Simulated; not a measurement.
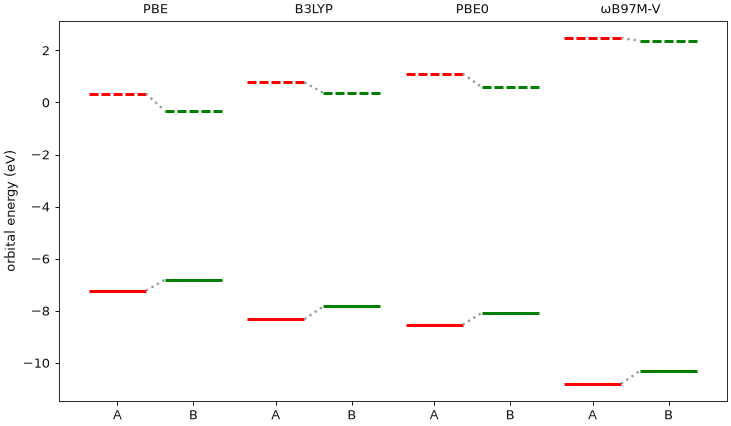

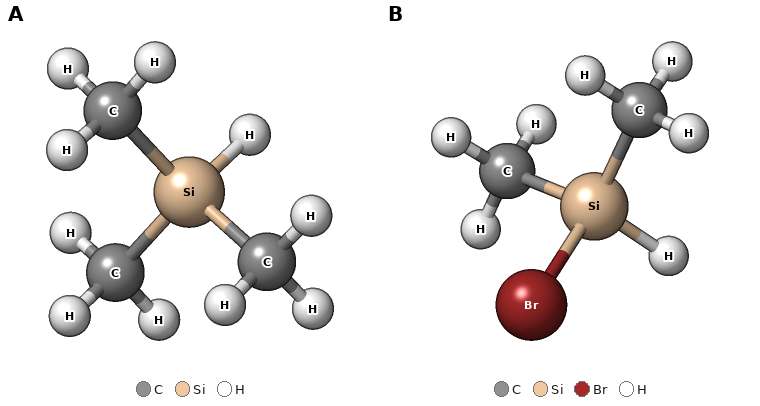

One change: A, C₃H₁₀Si (SMILES C[SiH](C)C), becomes B, C₂H₇BrSi (SMILES C[SiH](C)Br). CH₃ on Si is replaced by Br. HOMO (solid) and LUMO (dashed) computed in def2-TZVPP at PBE0-D4/def2-TZVP geometries, both minima by their frequencies, gas phase. Empty levels above zero depend strongly on the basis.

Q: What does the change do to HOMO and LUMO?

A: PBE: the HOMO rises by 0.42 eV, the LUMO falls by 0.67 eV, and the separation goes from 7.56 to 6.48 eV. B3LYP: the HOMO rises by 0.50 eV, the LUMO falls by 0.40 eV, and the separation goes from 9.10 to 8.20 eV. PBE0: the HOMO rises by 0.46 eV, the LUMO falls by 0.51 eV, and the separation goes from 9.64 to 8.67 eV. ωB97M-V: the HOMO rises by 0.50 eV, the LUMO falls by 0.10 eV, and the separation goes from 13.27 to 12.67 eV.

Q: Do the functionals agree on the effect?

A: They agree on the direction for both levels; the HOMO shift lies between 0.42 and 0.50 eV and the LUMO shift between −0.67 and −0.10 eV, while the separations themselves differ by up to 6.2 eV between functionals.
